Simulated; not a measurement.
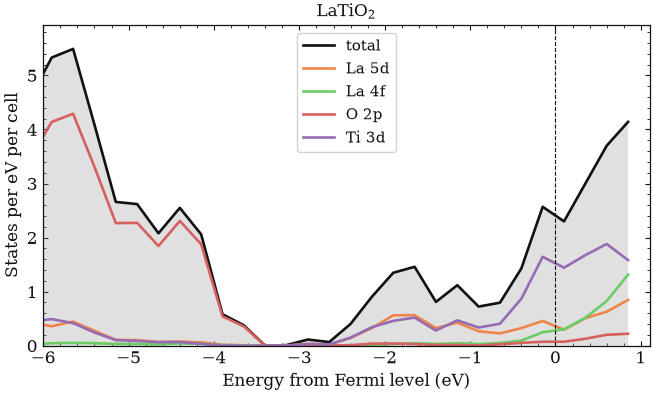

Density of states. Energies are counted from the Fermi level. The partial curves are projected on Löwdin-orthogonalised atomic shells.

Structure: LaTiO2 (defect cell), 4 atoms in the cell; a = 4.00 Å, b = 3.84 Å, c = 3.99 Å, α = 88.33°, β = 94.92°, γ = 91.76°.

Computed with an electronic-structure code: DFT with PBE, PAW plane waves, spin-orbit coupling, 5×5×5 k mesh, 420 eV cutoff, cold smearing of 0.03 eV.

**What is the density of states at the Fermi level?**

It is a metal. The density of states at the Fermi level is about 2.4 per eV and cell (mean within 0.25 eV), or 0.61 per atom.

**Where is the tallest peak in the window, and which states make it?**

The tallest peak in the window is at −5.7 eV; by projected weight it is O 2p (80 %).

The atoms aren't at rest in this cell (largest force 0.3 eV/Å), so the relaxed material can differ. Some starting moments didn't survive the run.

The run behind this (4 atoms in its input) took 6.4 min of wall time on 2 threads (processor not recorded). The program was a development build.
